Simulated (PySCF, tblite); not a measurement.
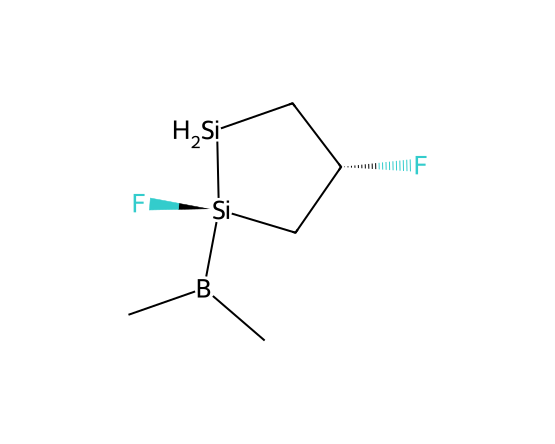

A structural formula.

Give its SMILES.

Answer. CB(C)[Si@@]1(F)C[C@@H](F)C[SiH2]1

What is the molecular formula?

Answer. C5H13BF2Si2.

An optimisation with GFN2-xTB gave a structure of which point group?

Answer. C1.

The parts below concern this one geometry. Atoms keep their numbers from picture to picture. The computed structure is the end point of a GFN2-xTB optimisation. A GFN2-xTB frequency run at this geometry shows a minimum.

**Quadrupole coupling**

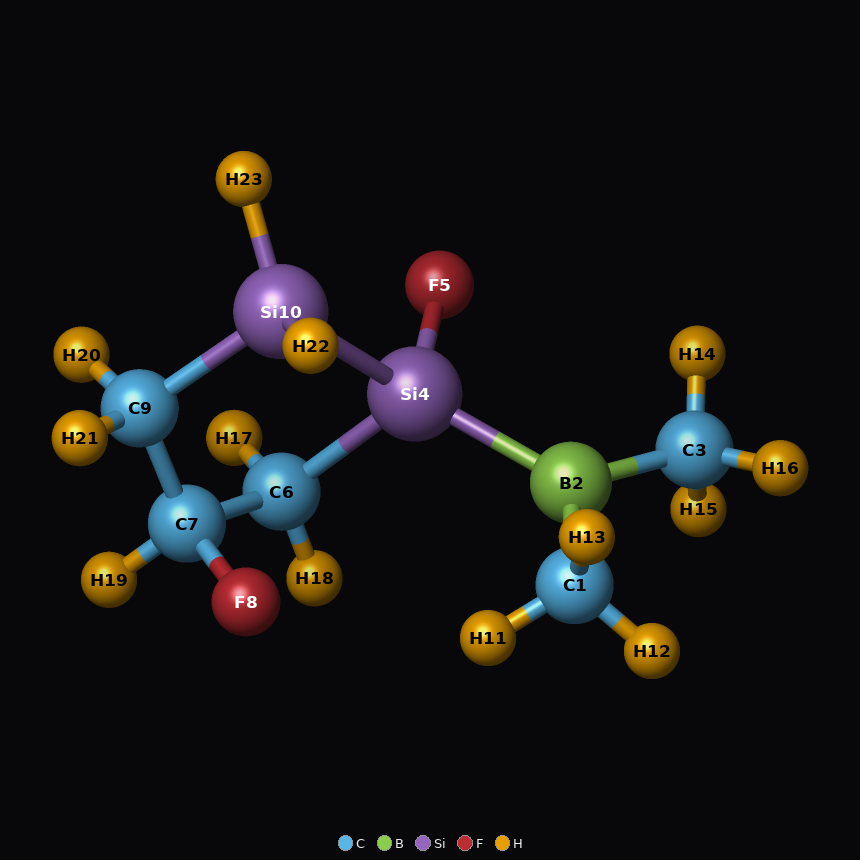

A GFN2-xTB frequency run at this geometry shows a minimum. Electric field gradients from the ground-state density, PBE0/pcSseg-1 (PySCF 2.14.0), non-relativistic apart from any core potentials.

Give the largest field-gradient component, the quadrupole coupling constant and the asymmetry for 11B at B2 (Q = 40.59 mb), 2H at H11 (Q = 2.86 mb), 2H at H12 (Q = 2.86 mb).

| atom | V_zz (a.u.) | e²qQ/h (MHz) | η |
| --- | --- | --- | --- |
| B2 | 0.591 | 5.64 | 0.09 |
| H11 | 0.315 | 0.212 | 0.02 |
| H12 | 0.320 | 0.215 | 0.02 |

**Dipole moment**

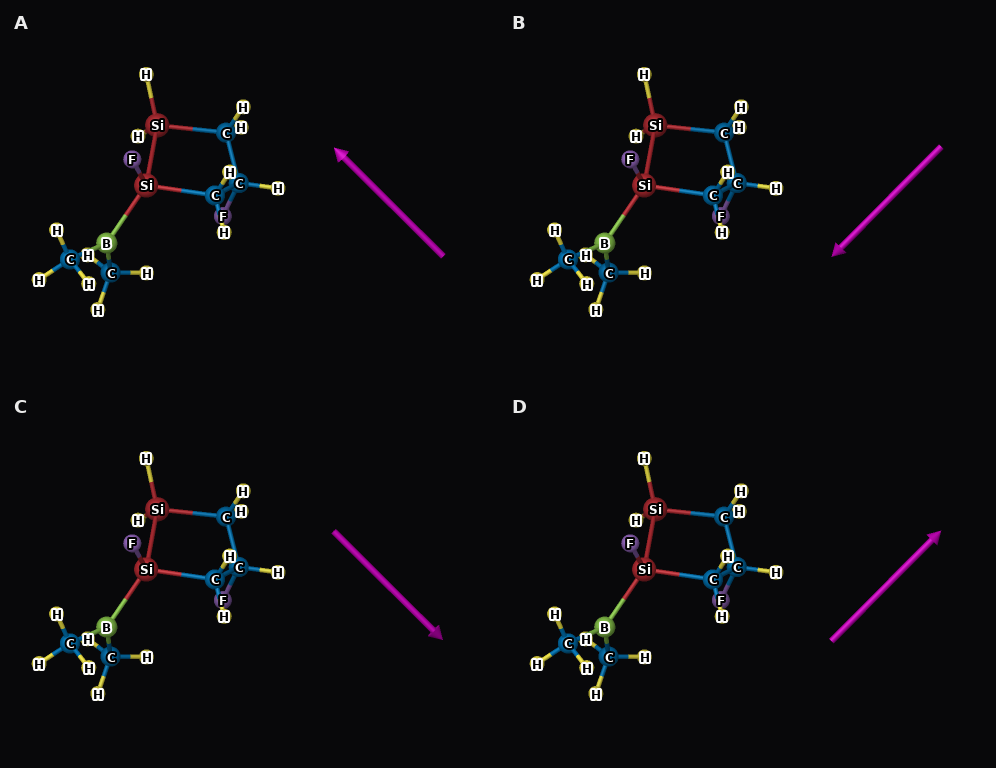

The same molecule four times, each with an arrow. A GFN2-xTB frequency run at this geometry shows a minimum. Level of theory: PBE0/pcSseg-1, gas phase (PySCF 2.14.0).

Which arrow points along the dipole moment, from the negative to the positive end?

Answer. C. The dipole moment is 0.88 D.

**NMR shielding**

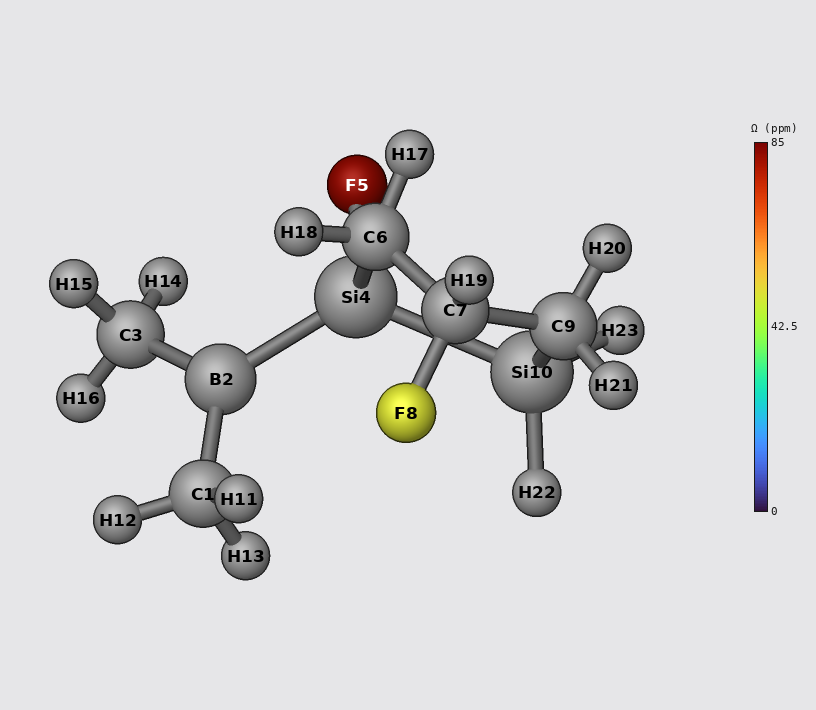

The F atoms are coloured by the span of their shielding tensor. A GFN2-xTB frequency run at this geometry shows a minimum. Properties computed with GIAO PBE0/pcSseg-1 NMR shielding, non-relativistic, gas phase (PySCF 2.14.0). Principal shieldings σ11 ≤ σ22 ≤ σ33, span Ω = σ33 − σ11, skew κ = 3(σiso − σ22)/Ω.

Which F atom has the most anisotropic shielding?

Answer. F5, with a span of 83 ppm.

Give the shielding tensors of the F atoms.

| atom | σ11 | σ22 | σ33 | σiso | Ω | κ |
| --- | --- | --- | --- | --- | --- | --- |
| F5 | 371.8 | 409.2 | 454.5 | 411.8 | 82.7 | 0.09 |
| F8 | 332.6 | 349.2 | 382.6 | 354.8 | 50.0 | 0.34 |

Shieldings and span in ppm.

The geometry is semi-empirical. Around B, Si such bond lengths and angles can be off by a tenth of an ångström or more and by several degrees, and values that hang on the shape move with them.

Wall times with 23 atoms in the input: PBE0/pcSseg-1 NMR shielding in PySCF, 84 s, on one thread of Arm Neoverse V1. The hosts were shared with other jobs, which can slow a run.
